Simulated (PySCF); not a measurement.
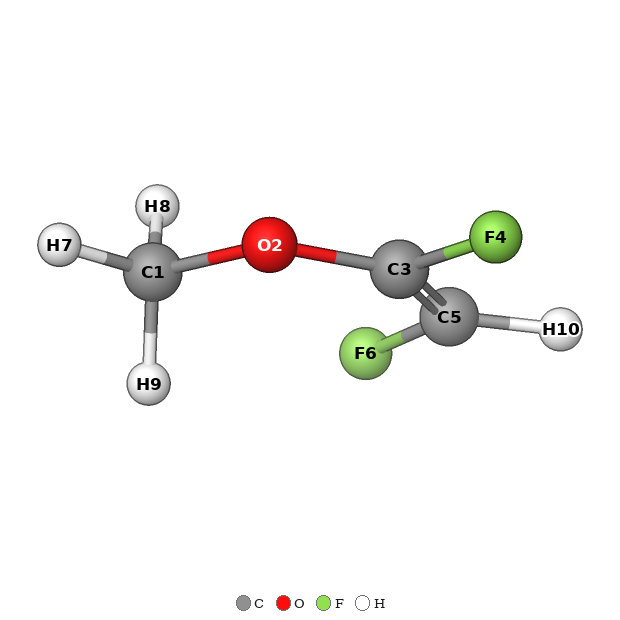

Geometry: an end point of a reaction path computed with GFN2-xTB. Electric field gradients from the ground-state density, B3LYP/pcJ-1 (PySCF 2.14.0), non-relativistic apart from any core potentials.

Give the largest field-gradient component, the quadrupole coupling constant and the asymmetry for 17O at O2 (Q = −25.6 mb), 2H at H7 (Q = 2.86 mb), 2H at H8 (Q = 2.86 mb).

| atom | V_zz (a.u.) | e²qQ/h (MHz) | η |
| --- | --- | --- | --- |
| O2 | 1.894 | −11.40 | 0.76 |
| H7 | 0.293 | 0.197 | 0.09 |
| H8 | 0.283 | 0.190 | 0.11 |

The B3LYP/pcJ-1 indirect spin-spin coupling run behind this (10 atoms in its input) took 15 s of wall time on one thread of AMD EPYC 9R14, with a peak memory of 0.82 GiB. The host was shared with other jobs.
